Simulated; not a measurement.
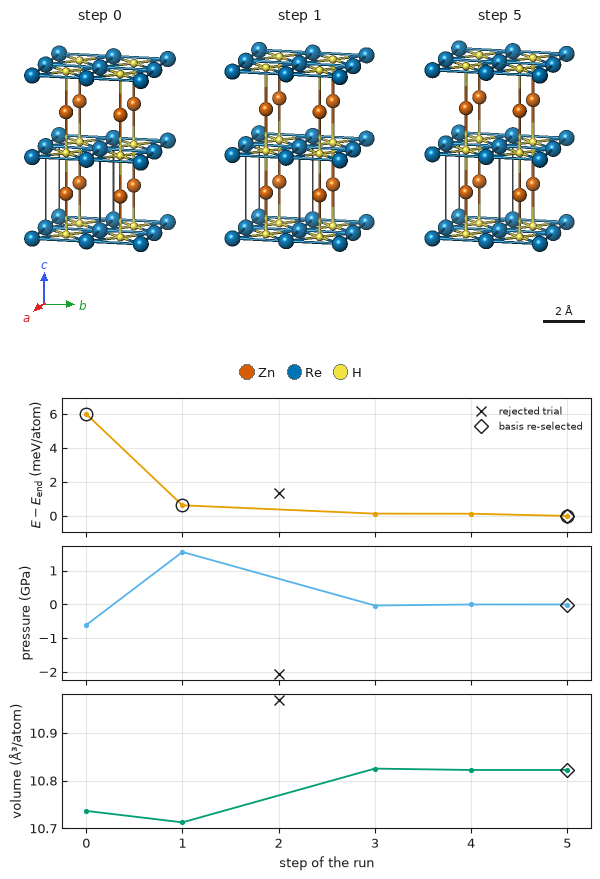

Frames of a relaxation of a crystal of ZnReH (a generated structure, set up in P4/mmm), marked on the history of the run. A ball-and-stick model of the cell of the calculation, repeated 2 × 2 × 2 with one cell outlined, seen slightly off an axis.

Theory: DFT PBE, scalar-relativistic, plane waves, PAW. (plane-wave cutoff 420 eV; k-point mesh 16 × 16 × 12; occupations gaussian; smearing width 0.1 eV; collinear spin; cell and atoms relaxed; force threshold 0.01 eV/Å; at most 80 steps)

Describe the path.

The atoms keep their places relative to the cell (all moves are under 0.005 Å). The volume changes by +0.8 %, with a = b 2.786 → 2.755 Å (−1.1 %), c 4.149 → 4.279 Å (+3.1 %). Among the contacts that change: H–Zn 2.074 → 2.139 Å, Re–Re 2.786 → 2.755 Å, H–Re 1.970 → 1.948 Å. The space group stays P4/mmm (No. 123). After 3 accepted moves (5 points after the start) the energy has fallen by 6.0 meV per atom. All forces vanish by symmetry, so only the cell relaxes. Pressure: −0.61 GPa at the start and 0.00 GPa at the end. The line search rejected the trial step at point 2 of the run, counted from 0. At 1 point the geometry stayed and the basis and grid were re-selected for the new cell (energy shift of 0.1 meV per atom at most each time). The program noted that the starting moments weren't kept. Energy changes below include the shifts from bases selected anew. From step 0 to 1: volume −0.2 %, energy −5.4 meV per atom. From step 1 to 5: volume +1.0 %, energy −0.6 meV per atom.

```json
{"step": "0", "E − E(0), meV/atom": "0.00", "pressure, GPa": "-0.61", "volume, Å³/atom": "10.737", "note": ""}
{"step": "1", "E − E(0), meV/atom": "-5.37", "pressure, GPa": "1.55", "volume, Å³/atom": "10.713", "note": ""}
{"step": "2", "E − E(0), meV/atom": "-4.64", "pressure, GPa": "-2.07", "volume, Å³/atom": "10.969", "note": "rejected"}
{"step": "3", "E − E(0), meV/atom": "-5.86", "pressure, GPa": "-0.03", "volume, Å³/atom": "10.825", "note": ""}
{"step": "4", "E − E(0), meV/atom": "-5.87", "pressure, GPa": "0.00", "volume, Å³/atom": "10.823", "note": ""}
{"step": "5", "E − E(0), meV/atom": "-6.00", "pressure, GPa": "0.00", "volume, Å³/atom": "10.823", "note": "same geometry, new basis"}
```

Cost: the PBE cell relaxation behind this (3 atoms in its input) took 3.1 min of wall time on one thread of Arm Neoverse V1, with a peak memory of 0.59 GiB. Command: `dft run input.yaml --threads 1 --pin off --max-ram 2560MiB --backend cpu --events-out ev --progress --plain --runs-dir out`. The host was shared, so the time is rough. The program was a development build.
